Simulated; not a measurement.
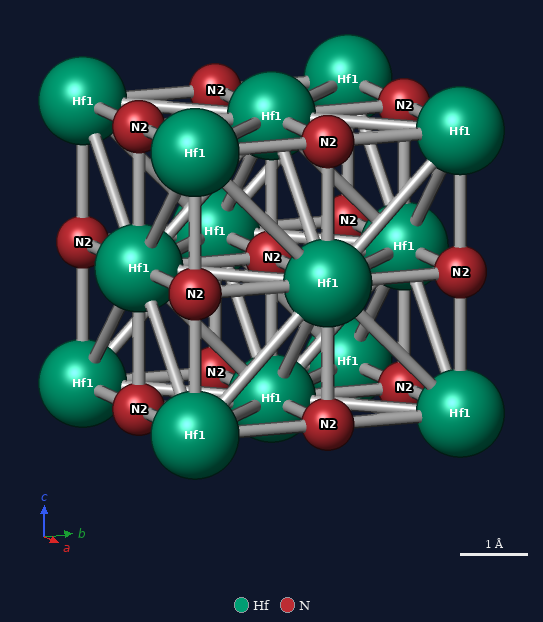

The structure (ball-and-stick view of the cell 4 times as large as that of the calculation, set on its symmetry axes, seen slightly off an axis; atoms are numbered from 1 in the order of the input).

**Single-point calculation of HfN**

HfN (Fm-3m, 2 atoms in the cell), set up with DFT, b3-lyp, all-electron LAPW.

## Input
```yaml
crystal:
  lattice:
    - [0.0, 2.1781440517, 2.1781440517]
    - [2.1781440517, 0.0, 2.1781440517]
    - [2.1781440517, 2.1781440517, 0.0]
  atoms:
    - { symbol: Hf, position: [0.0, 0.0, 0.0] }
    - { symbol: "N", position: [0.5, 0.5, 0.5] }
kpoints:
  mp_grid: { grid: [11, 11, 11] }
  band_path:
    path:
      - [0.0, 0.0, 0.0]
      - [0.5, 0.0, 0.5]
      - [0.625, 0.25, 0.625]
      - [0.375, 0.375, 0.75]
      - [0.0, 0.0, 0.0]
      - [0.5, 0.5, 0.5]
      - [0.5, 0.25, 0.75]
      - [0.5, 0.0, 0.5]
    npoints: 6
scf:
  occupations: { method: fermi_dirac, width: 0.03 }
  max_iter: 50
hamiltonian:
  xc: b3-lyp
  pseudopotentials: { kind: all_electron, lapw: { basis_error: 0.001 } }
output:
  forces: true
  stress: true
  eigenvalues: true
  populations: true
```

Machine: 1 thread of Arm Neoverse V2, 24 GiB of memory available, shared host.

Launch command:
```bash
dft run input.yaml --threads 1 --pin off --max-ram 2048MiB --backend cpu --events-out ev --progress --plain --runs-dir out
```

## The program's output
```
Error: YAML parse error: error: line 26 column 7: hamiltonian.xc: unknown variant `b3-lyp`, expected one of `lda`, `lda-pw`, `pw92`, `pbe`, `pbesol`, `rpbe`, `revpbe`, `blyp`, `pbe0`, `revpbe0`, `b3lyp`, `b3lyp5`, `hse06`, `wpbeh`, `hiss`, `lc_wpbe`, `cam_b3lyp`, `hf`, `r2scan`, `r2scanh`, `r2scan0`, `r2scan50`
  --> <input>:26:7
   |
24 |   max_iter: 50
25 | hamiltonian:
26 |   xc: b3-lyp
   |       ^ hamiltonian.xc: unknown variant `b3-lyp`, expected one of `lda`, `lda-pw`, `pw92`, `pbe`, `pbesol`, `rpbe`, `revpbe`, `blyp`, `pbe0`, `revpbe0`, `b3lyp`, `b3lyp5`, `hse06`, `wpbeh`, `hiss`, `lc_wpbe`, `cam_b3lyp`, `hf`, `r2scan`, `r2scanh`, `r2scan0`, `r2scan50`
27 |   pseudopotentials: { kind: all_electron, lapw: { basis_error: 0.001 } …
28 | output:
   |
```

## Outcome

```json
{"quantity": "outcome", "value": "refused by the program"}
{"quantity": "space group (tolerance 0.01 Å)", "value": "Fm-3m (225)"}
```

## Diagnosis

This input holds a deliberate fault: an unknown functional (`hamiltonian.xc`). The program refused the input: “YAML parse error: error: line 26 column 7: hamiltonian.xc: unknown variant `b3-lyp`, expected one of `lda`, `lda-pw`, `pw92`, `pbe`, `pbesol`, `rpbe`, `revpbe`, `blyp`, `pbe0`, `revpbe0`, `b3lyp`, `b3lyp5`, `hse06`, `wpbeh`, `hiss`, `lc_wpbe`, `cam_b3lyp`, `hf`, `r2scan`, `r2scanh`, `r2scan0`, `r2scan50` …”

The run behind this (2 atoms in its input) lasted 0.02 s of wall time on one thread of Arm Neoverse V2. The machine was shared, and the program was a development build.
